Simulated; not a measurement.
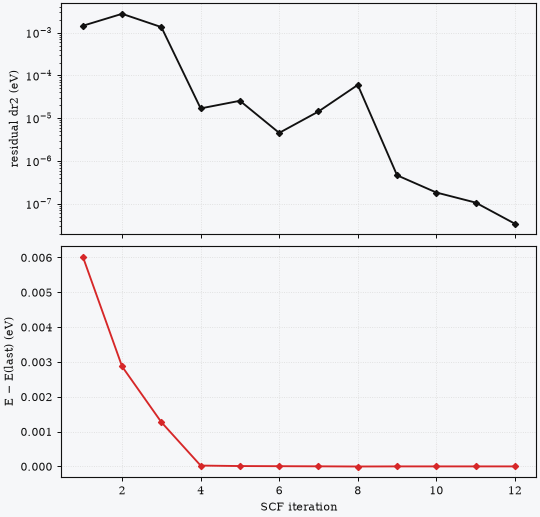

Figure. SCF iterations of a calculation: density residual dr2, Harris–Foulkes energy less its last value. The run: TbO2 (Fm-3m, 6 atoms in the cell), by the program, DFT, PAW plane waves, LDA; cutoff 420 eV, 6×6×5 k-mesh, Gaussian smearing of 0.0114 eV, collinear spins. The run starts from the density of an earlier run. dr2 is the charge part; the magnetisation has a residual of its own.

The run converged; it took 12 iterations. The residual falls unevenly and jumps up by a factor of two or more twice on the way down. The program keeps the magnetisation out of the quasi-Newton mixer until iteration 6 and then restarts the mixer with it. From the first spectrum the program read the system as an insulator and chose the Resta preconditioner. The state reached needn't be the lowest one. The residual starts near 10⁻³ and ends near 3 × 10⁻⁸ eV.

Timing: the run behind this (6 atoms in its input) took 45 s (wall time) on one thread (processor not recorded). The program was a development build.
